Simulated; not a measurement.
C₂H₆Al₂

Input

```
crystal:
  periodic: [false, false, false]
  atoms:
    - {symbol: C, position_ang: [-1.191242, -1.578276, -0.246582]}
    - {symbol: C, position_ang: [-2.016189, -0.468060, 2.280549]}
    - {symbol: Al, position_ang: [-0.863310, -1.963380, 1.671724]}
    - {symbol: Al, position_ang: [-2.731981, -0.528342, 0.431283]}
    - {symbol: H, position_ang: [-0.420880, -0.846898, -0.561042]}
    - {symbol: H, position_ang: [-1.246769, -2.332764, -1.035737]}
    - {symbol: H, position_ang: [-0.141332, -3.162748, 2.434273]}
    - {symbol: H, position_ang: [-1.368777, 0.428739, 2.342721]}
    - {symbol: H, position_ang: [-2.625668, -0.477279, 3.188057]}
    - {symbol: H, position_ang: [-4.127060, -0.101949, -0.211494]}
basis:
  gaussian:
    orbitals: def2-TZVPD
hamiltonian:
  xc: pbe0
output: {forces: true, orbitals: {seedname: orbitals}}
```

Run with:

```sh
dft run input.yaml --threads 1 --pin off --max-ram 2610MiB --events-out events.jsonl --progress --plain --runs-dir runs
```

Geometry: B3LYP/6-31G*.

Computed with an electronic-structure code, isolated molecule in a Gaussian basis; Kohn-Sham density functional theory, functional PBE0.

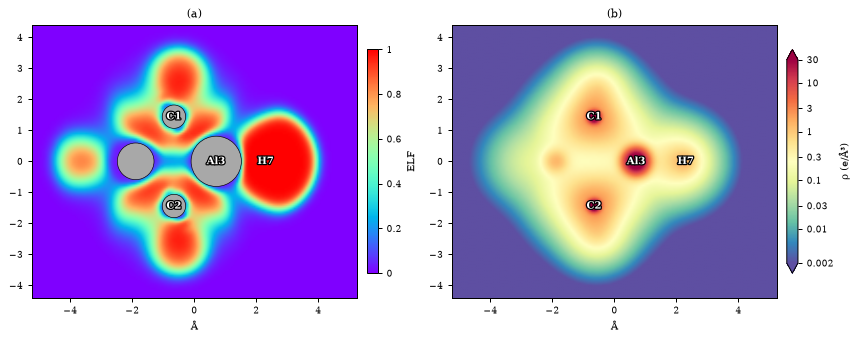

Figure 1. (a) electron localisation function; (b) electron density on the plane of atoms C1, Al3 and C2. Grey discs cover the atomic cores in the ELF map.

Describe what can be read from this map.

- Atoms in the plane: C, Al and H.
- C–Al (1.98 Å): the density is about 0.66 e/Å³ at the midpoint; the ELF peaks at about 0.95 in the valence shell of C, 0.7 Å from its nucleus, and is about 0.80 at the midpoint.
- Al–H (1.59 Å): ρ is about 0.54 e/Å³ halfway; the ELF climbs to about 1 towards the hydrogen.

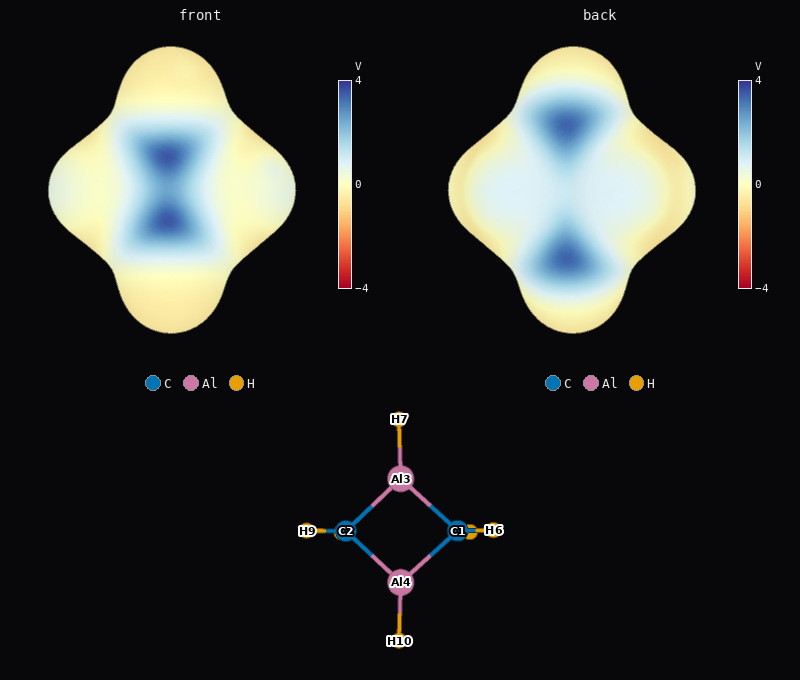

Figure 2. The molecular electrostatic potential painted on the density surface at 0.002 e/bohr³, seen from the front and from behind; the colour scale runs from red (negative) to blue (positive). The bare structure is drawn below in the same view.

Which sites attract a positive test charge, and which a negative one?

A positive charge is drawn to the negative regions and a negative charge to the positive ones. The most negative region (about −0.6 V) lies over C1 and C2, the most positive (about +3.4 V) over Al3 and Al4.

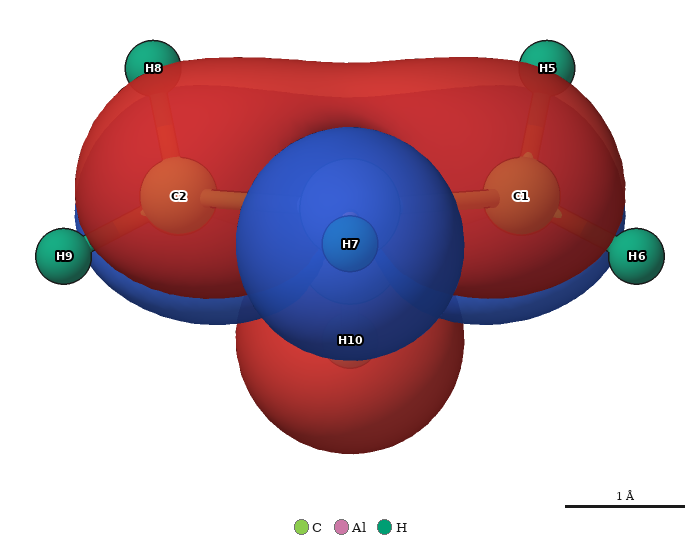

Figure 3. The HOMO−1 at ±0.1 Å⁻³ᐟ² (red and blue are the two phases), seen from one side.

Describe this orbital and give its energy.

By Hirshfeld shares it lies mainly on C1 (about 20 %), C2 (about 20 %), Al3 (about 15 %), Al4 (about 15 %), H7 (about 10 %) and H10 (about 10 %). Its energy is −6.97 eV.

The run behind this (10 atoms in its input) took 41 s of wall time on one thread of AMD EPYC (Zen 3). The host was shared with other jobs. The program was a development build.
